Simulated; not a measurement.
C2H3FSi

```xyz
7

C    -1.0120    1.1836   -0.0284
C    -0.1507    0.1850   -0.0222
Si    0.9680   -1.0633    0.0475
F     0.5563   -2.6284   -0.0422
H    -1.3428    1.6685   -0.9609
H    -1.4502    1.5909    0.8969
H     2.4313   -0.9363    0.1092
```

These are results of RKS r2SCAN-D4/def2-SVP, not measurements.

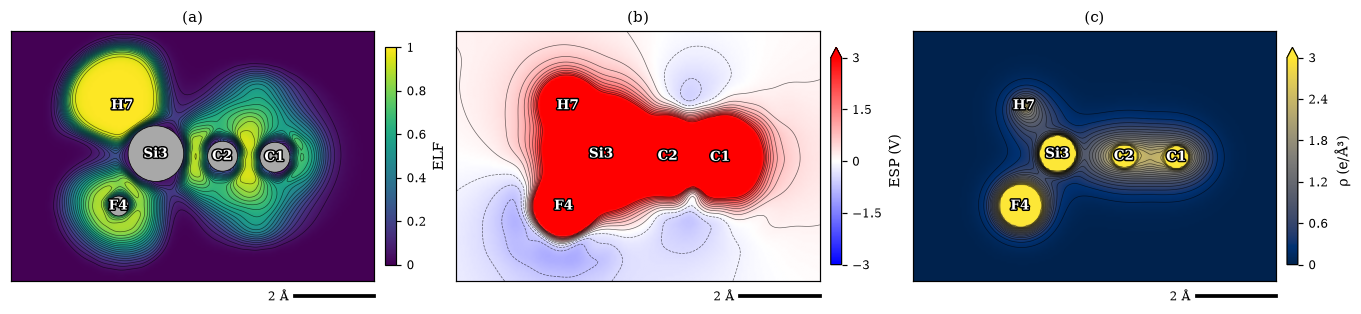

Figure 1. (a) electron localisation function; (b) electrostatic potential; (c) electron density on the plane of atoms C2, Si3 and H7. Grey discs cover the atomic cores in the ELF map.

Interpret the plot.

Answer.
- The section cuts through C, Si, F and H sites.
- C–C (1.32 Å): the density is about 2.3 e/Å³ at the midpoint; the ELF peaks at about 0.90 between the atoms (a short, multiple covalent bond).
- Si–F (1.62 Å): ρ is about 0.98 e/Å³ halfway; the ELF peaks at about 0.90 in the valence shell of F, 0.6 Å from its nucleus, and is about 0.35 at the midpoint.
- C–Si (1.68 Å): the density is about 1.1 e/Å³ at the midpoint; the ELF peaks at about 0.90 between the atoms (a covalent bond).
- Si–H (1.47 Å): ρ is about 0.8 e/Å³ halfway; the ELF climbs to about 1 towards the hydrogen, as it does in any bond to H.
- The ELF also peaks beside F4, away from the bonds: lone-pair regions.
- In this plane, outside the dense part of the molecule, the potential is most negative (−1.0 V) near F4.

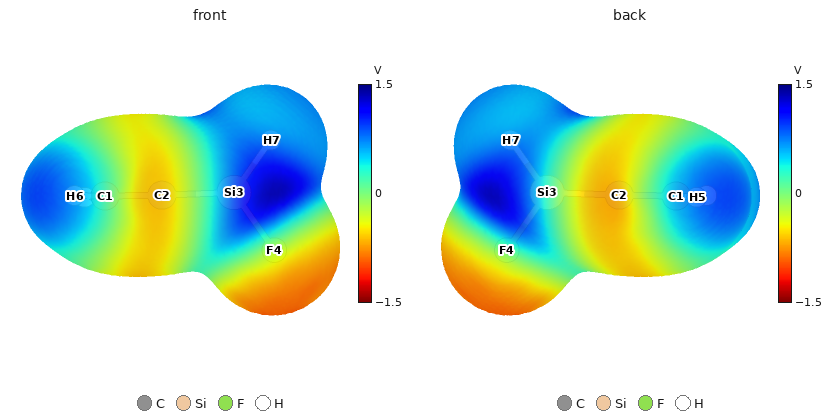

Figure 2. The electrostatic potential painted on the density surface at 0.002 e/bohr³, seen from the front and from behind; the colour scale runs from red (negative) to blue (positive).

Where is the surface potential most negative and most positive?

Answer. The most negative region (about −0.9 V, or −21 kcal/mol for a unit charge) lies over F4, the most positive (about +1.3 V, or +30 kcal/mol for a unit charge) over Si3.

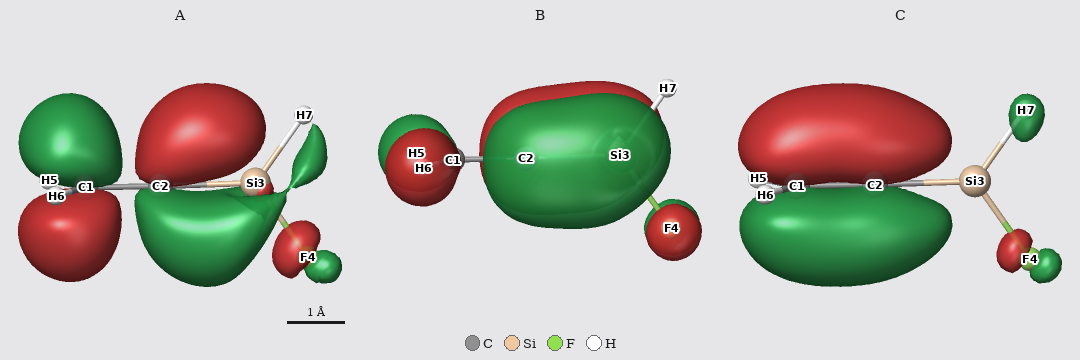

Figure 3. Three frontier orbitals at ±0.1 Å⁻³ᐟ² (green and red are the two phases), in no order.

Which picture is the HOMO−1, the HOMO and the LUMO?

Answer. C is the HOMO−1 (−7.43 eV). Its weight (Hirshfeld) is mainly on C2 (about 45 %) and C1 (about 40 %); π-bonding across C2–C1. B is the HOMO (−5.40 eV). Its weight (Hirshfeld) is mainly on C2 (about 40 %), Si3 (about 40 %) and C1 (about 10 %); π-bonding across C2–Si3. A is the LUMO (−2.00 eV). It lies mainly on C1 (about 35 %), C2 (about 25 %) and Si3 (about 25 %); π-antibonding (π*) across C1–C2.

What is the HOMO–LUMO gap?

Answer. 3.40 eV between the orbital energies.

Timing: the r2SCAN-D4/def2-SVP relaxation behind this (7 atoms in its input) took 16 s of wall time on one thread of AMD EPYC 9R45 (Zen 5), with a peak memory of 0.16 GiB. Command: `dft run input.yaml --threads 1 --pin off --max-ram 2048MiB --backend cpu --events-out ev --progress --plain --runs-dir out`. The host was shared, so the time is rough. The program was a development build.
